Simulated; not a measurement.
# Is the response still linear at 0.5 V/Å? 1T-BiTeI bilayer, AA

The dipole of a slab grows in proportion to a weak field along its normal. Does the weak-field slope carry to a strong field?

**Method.** Plane waves with PAW datasets (the program's set soft_2), PBE-D3(BJ); atoms held at their relaxed places, 18 Å of vacuum, dipole correction, cell area 16.33 Å², 12×12 k-points, smearing 0.02585 eV. Without field the slab has a gap of 1.23 eV.

```
  run  field (V/Å)  dipole (e·Å)
run 1        −0.10      −0.03992
run 2         0.00       0.07064
run 3         0.10       0.18108
run 4         0.50             ?
```

Q: Estimate the withheld value from the rows shown.

A least-squares line through the 3 rows shown has slope 1.105000 and intercept 0.070600; no row lies more than 0.00004 e·Å off it. A perfect conductor with that slope would be 180.95 × 1.10500 / 16.33 = 12.24 Å thick. At 0.50 it gives 1.105000 × 0.50 + 0.070600 = 0.62310 e·Å, beyond the rows fitted. Rounding and scatter of the rows alone allow about ±0.00020 e·Å there.

The run itself gives 0.62227 e·Å: a miss of −0.00083 e·Å. That is under 1 % of the induced dipole, so the response is still linear.

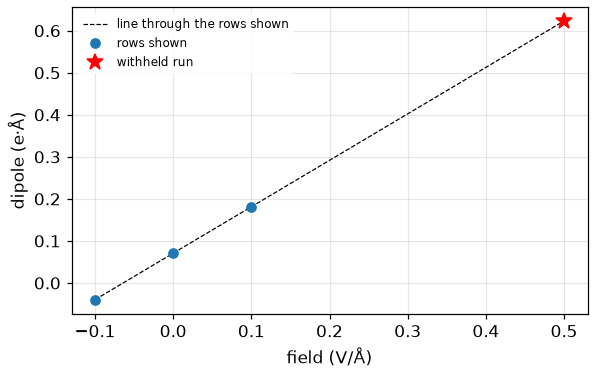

The fit and the withheld run.

Caveats: Ions are held, so this is the electronic response. Of the series that stay linear within 1 %, this collection keeps about one in seven, and it keeps all that bend. Spin-orbit coupling is left out, which changes the bands of elements this heavy.

Wall times in the study that this comes from, which may hold more runs than are used here (BiTeI, 6 atoms, k-mesh 12×12×1, cutoff 420 eV), all on 4 threads of Arm Neoverse V1, shared host:

| run | level | runs | wall time |
| --- | --- | --- | --- |
| cell relaxation | PBE-D3(BJ) | 1 | 3.5 min |
| SCF, bands and DOS | PBE-D3(BJ) | 2 | 52 to 57 s each |
| SCF and bands | PBE-D3(BJ) | 3 | 44 to 47 s each |
| SCF and bands | PBE, spin-orbit | 2 | 5.1 to 6.8 min each |

[Logs are printed without paths, hosts, clocks, repeated set-up lines and the standing remarks that a program may print on its own settings, such as how far it seeks lower states.]
